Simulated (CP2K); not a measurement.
**GaH3SO (SMILES [OH][GaH][SH]): IPEA1-xTB**

Aim: the energy difference between two shapes of GaH3SO at IPEA1-xTB, from 2 runs. 

The results are computed with CP2K 2026.2.

3 further runs of the same task are left out: 1 that didn't finish, 2 set aside as unsound or not needed.

**1. The system as given**

The species is GaH3SO (6 atoms), meant as a singlet with charge 0. SMILES: `[OH][GaH][SH]`. Geometry: relaxed at PBE0-D4/def2-TZVP. This is one conformer, not always the lowest.

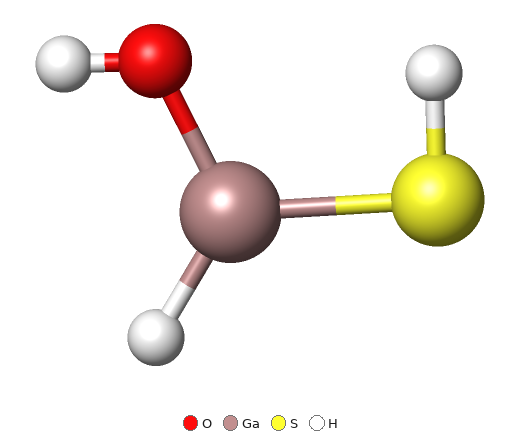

The structure, seen from a chosen angle (oxygen red, gallium pink, sulfur yellow, hydrogen white).

**2. A single-point energy at IPEA1-xTB**

Input file calc.inp:

```
&GLOBAL
 PROJECT calc
 RUN_TYPE ENERGY
 PRINT_LEVEL MEDIUM
&END GLOBAL

&FORCE_EVAL
 METHOD QUICKSTEP
 &DFT
  &QS
   METHOD XTB
   EPS_DEFAULT 1.0E-10
   &XTB
    GFN_TYPE TBLITE
    &TBLITE
     METHOD IPEA1
    &END TBLITE
    CHECK_ATOMIC_CHARGES F
   &END XTB
  &END QS
  ! cluster boundary conditions
  &POISSON
   PERIODIC NONE
   POISSON_SOLVER ANALYTIC
  &END POISSON
  ! self-consistent field
  &SCF
   SCF_GUESS ATOMIC
   EPS_SCF 1.0E-06
   MAX_SCF 150
   ADDED_MOS 2
   &DIAGONALIZATION
    ALGORITHM STANDARD
   &END DIAGONALIZATION
   &MIXING
    METHOD DIRECT_P_MIXING
    ALPHA 0.4
   &END MIXING
  &END SCF
  &PRINT
   &MOMENTS
    PERIODIC F
    REFERENCE COM
    MAX_MOMENT 1
   &END MOMENTS
   &MO ON
    ENERGIES T
    OCCUPATION_NUMBERS T
    NDIGITS 6
    &EACH
     QS_SCF 0
    &END EACH
    ADD_LAST NUMERIC
   &END MO
   &HIRSHFELD OFF
   &END HIRSHFELD
  &END PRINT
 &END DFT
 &SUBSYS
  ! vacuum box
  &CELL
   ABC 13.4 11.6 13.9
   PERIODIC NONE
  &END CELL
  &COORD
   O     -1.257700    -0.599900    -0.167400
   Ga     0.267300     0.283500    -0.455000
   S      1.536500     0.374900     1.325000
   H     -1.832000    -0.651900    -0.934000
   H      0.636800     0.913100    -1.827400
   H      0.649100    -0.319600     2.058800
  &END COORD
  &TOPOLOGY
   &CENTER_COORDINATES
   &END CENTER_COORDINATES
  &END TOPOLOGY
 &END SUBSYS
&END FORCE_EVAL
```

On the command line:

```bash
$ OMP_NUM_THREADS=1 cp2k.psmp calc.inp > calc.out
```

Output, cut to the lines that bear on the results:

```text
CP2K| version string:                                       CP2K version 2026.2
[...]
 GLOBAL| Method name                                                        CP2K
[...]
 GLOBAL| Run type                                                         ENERGY
[...]
                             - Atoms:                                          6
[...]
                             - Spherical basis functions:                     29
[...]
 Number of electrons:                                                         18
[...]
  *** SCF run converged in    22 steps ***
[...]
  Fermi energy:                                                -0.29415155289054
[...]
 TB_DIPOLE| Moment [Debye]         -0.20474986       0.09771384      -0.63389242
 TB_DIPOLE| Derivative [a.u.]       0.00000000       0.00000000       0.00000000
[...]
 ENERGY| Total FORCE_EVAL ( QS ) energy [hartree]            -11.670640769139840
[...]
```

Run time: 0.28 s. Hardware: 1 thread of Arm Neoverse V1, shared host.

**3. The distorted shape, same level**

Input file run.inp:

```
&GLOBAL
  PROJECT_NAME run
  RUN_TYPE ENERGY
  PRINT_LEVEL MEDIUM
&END GLOBAL

&FORCE_EVAL
  METHOD Quickstep
  &DFT
    # Quickstep
    &QS
      METHOD XTB
      EPS_DEFAULT 1.0E-10
      &XTB
        GFN_TYPE TBLITE
        &TBLITE
          METHOD IPEA1
        &END TBLITE
        CHECK_ATOMIC_CHARGES F
      &END XTB
    &END QS
    # no periodic images
    &POISSON
      PERIODIC NONE
      POISSON_SOLVER ANALYTIC
    &END POISSON
    # SCF settings
    &SCF
      SCF_GUESS ATOMIC
      EPS_SCF 1.0E-06
      MAX_SCF 150
      ADDED_MOS 2
      &DIAGONALIZATION
        ALGORITHM STANDARD
      &END DIAGONALIZATION
      &MIXING
        METHOD DIRECT_P_MIXING
        ALPHA 0.4
      &END MIXING
    &END SCF
    &PRINT
      &MOMENTS
        PERIODIC F
        REFERENCE COM
        MAX_MOMENT 1
      &END MOMENTS
      &MO ON
        ENERGIES T
        OCCUPATION_NUMBERS T
        NDIGITS 6
        &EACH
          QS_SCF 0
        &END EACH
        ADD_LAST NUMERIC
      &END MO
      &HIRSHFELD OFF
      &END HIRSHFELD
    &END PRINT
  &END DFT
  &SUBSYS
    # box in angstrom
    &CELL
      ABC 13.3 11.6 13.9
      PERIODIC NONE
    &END CELL
    &COORD
      O     -1.255240    -0.643028    -0.162639
      Ga     0.273473     0.269885    -0.477791
      S      1.540729     0.345643     1.320527
      H     -1.790134    -0.623956    -0.926212
      H      0.636123     0.909878    -1.797700
      H      0.645912    -0.286004     2.100846
    &END COORD
    &TOPOLOGY
      &CENTER_COORDINATES
      &END CENTER_COORDINATES
    &END TOPOLOGY
  &END SUBSYS
&END FORCE_EVAL
```

On the command line:

```bash
$ OMP_NUM_THREADS=1 cp2k.psmp run.inp > run.out
```

Output, cut to the lines that bear on the results:

```text
CP2K| version string:                                       CP2K version 2026.2
[...]
 GLOBAL| Method name                                                        CP2K
[...]
 GLOBAL| Run type                                                         ENERGY
[...]
                             - Atoms:                                          6
[...]
                             - Spherical basis functions:                     29
[...]
 Number of electrons:                                                         18
[...]
  *** SCF run converged in    22 steps ***
[...]
  Fermi energy:                                                -0.29290034689854
[...]
 TB_DIPOLE| Moment [Debye]         -0.17143634       0.28156815      -0.75339194
 TB_DIPOLE| Derivative [a.u.]       0.00000000       0.00000000       0.00000000
[...]
 ENERGY| Total FORCE_EVAL ( QS ) energy [hartree]            -11.668356066282978
[...]
```

Wall time 0.26 s (1 thread of Arm Neoverse V1, shared host).

**4. Summary of results**

Level: IPEA1-xTB.

| quantity | value |
| --- | --- |
| first shape: total energy | -11.67064 Eh |
| first shape: dipole moment (from atomic charges alone) | 0.67 D |
| first shape: HOMO energy | -12.04 eV |
| first shape: LUMO energy | -7.11 eV |
| first shape: HOMO–LUMO gap | 4.93 eV |
| distorted shape: total energy | -11.66836 Eh |
| distorted shape: dipole moment (from atomic charges alone) | 0.82 D |
| distorted shape: HOMO energy | -11.99 eV |
| distorted shape: LUMO energy | -7.07 eV |
| distorted shape: HOMO–LUMO gap | 4.92 eV |
| energy change with the atoms displaced | 0.062 eV |

What this shows: With the atoms displaced the energy rises by 0.06 eV (1.4 kcal/mol). The first shape isn't relaxed at this level, so the change isn't measured from a minimum. The dipole (first shape) comes from point charges on the atoms alone, without atomic dipoles, so it is partial. The dipole (distorted shape) comes from point charges on the atoms alone, without atomic dipoles, so it is partial.
